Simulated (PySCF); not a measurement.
## Electronic structure of C5H10AlClO in real space

Input file:

```
{"job": {"kind": "nmr", "xc": "PBE0", "basis": "pcSseg-1"}, "charge": 0, "multiplicity": 1}
C      3.790684     0.425962     1.244805
C      2.493157     0.639816     1.056396
Al     1.455236    -0.332508    -0.322348
Cl     2.319082    -1.722962    -1.534868
O     -0.142079     0.034130    -0.451700
C     -1.508693     0.275210    -0.618780
C     -1.833869     0.383665    -2.106873
C     -2.312727    -0.840688     0.044052
H      4.337284    -0.291805     0.649841
H      4.370765     0.948892     1.994845
H      1.994012     1.373823     1.684977
H     -1.745014     1.230775    -0.126869
H     -1.606021    -0.559311    -2.598909
H     -2.884874     0.620095    -2.249665
H     -1.227669     1.165238    -2.560001
H     -3.377850    -0.646292    -0.048960
H     -2.077068    -1.790796    -0.430718
H     -2.053115    -0.906926     1.098359
```

Run with:

```sh
OMP_NUM_THREADS=1 python probes_run.py task.json out
```

Geometry: GFN2-xTB.

These are results of PBE0/pcSseg-1, SCF density, gas phase, non-relativistic (PySCF), not measurements.

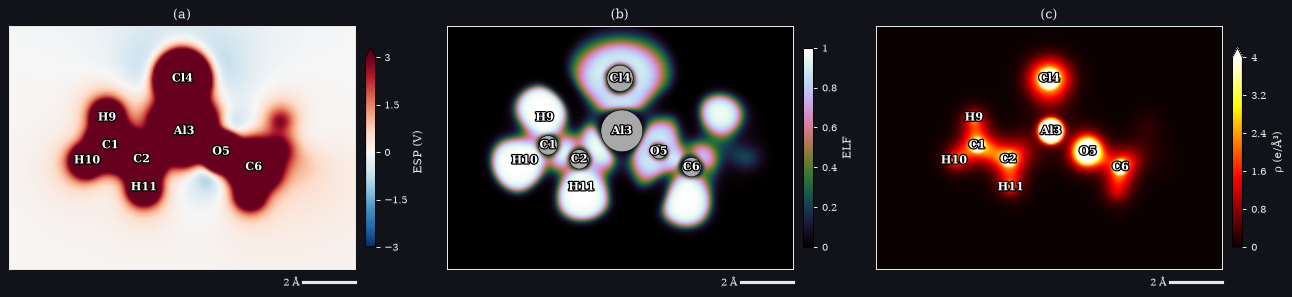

Figure 1. (a) molecular electrostatic potential; (b) electron localisation function; (c) electron density on the plane of atoms C1, C2 and H11. Grey discs cover the atomic cores in the ELF map.

What does the map show?

- The plane passes through C, Al, Cl, O and H nuclei.
- C–C (1.33 Å): the density is about 2.3 e/Å³ at the midpoint; the ELF peaks at about 0.95 between the atoms: a multiple bond.
- C–O (1.40 Å): ρ is about 2 e/Å³ halfway, with its minimum of 1.7 e/Å³ about 0.5 Å from C; the ELF peaks at about 0.90 between the atoms; a shared but strongly polarised pair.
- Al–O (1.64 Å): the density is about 0.88 e/Å³ at the midpoint; the ELF peaks at about 0.80 in the valence shell of O, 0.5 Å from its nucleus, and is about 0.35 at the midpoint.
- C–Al (1.98 Å): ρ at the midpoint is about 0.69 e/Å³; the ELF peaks at about 0.95 between the atoms: a shared but strongly polarised pair.
- Al–Cl (2.04 Å): ρ is about 0.82 e/Å³ halfway; the ELF peaks at about 0.85 in the valence shell of Cl, 0.9 Å from its nucleus, and is about 0.80 at the midpoint.
- The ELF also peaks beside O5 and Cl4, away from the bonds: lone-pair regions.
- In this plane, outside the dense part of the molecule, the potential is most negative (−0.8 V) near O5.

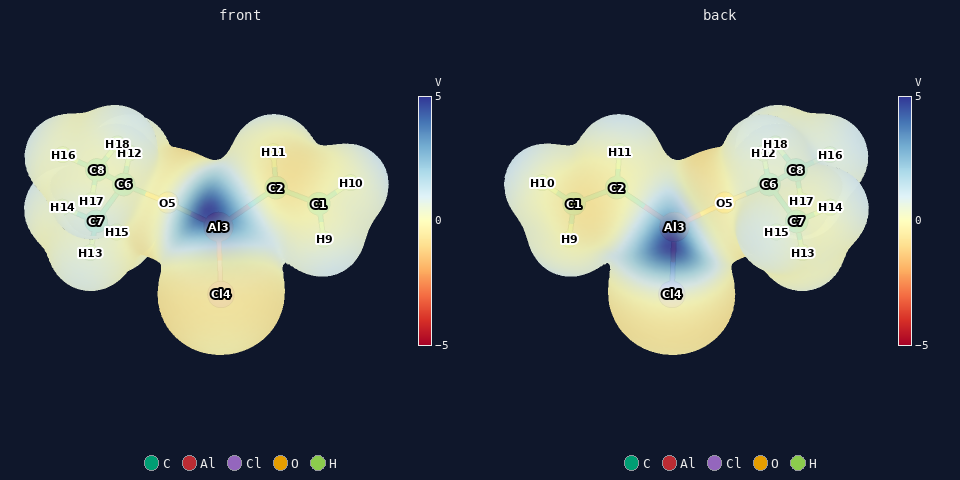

Figure 2. The electrostatic potential painted on the density surface at 0.004 e/bohr³, seen from the front and from behind; red is negative and blue positive.

Describe the electrostatic potential map.

The most negative region (about −0.6 V) lies over C1, C2, Cl4 and O5, the most positive (about +4.4 V) over Al3.

What dipole moment does the calculation give?

Its dipole moment is 1.82 D.

Time and hardware: the PBE0/pcSseg-1 NMR shielding run behind this (18 atoms in its input) took 77 s of wall time on one thread of Arm Neoverse N1, with a peak memory of 0.89 GiB. The host was shared, so the time is rough.
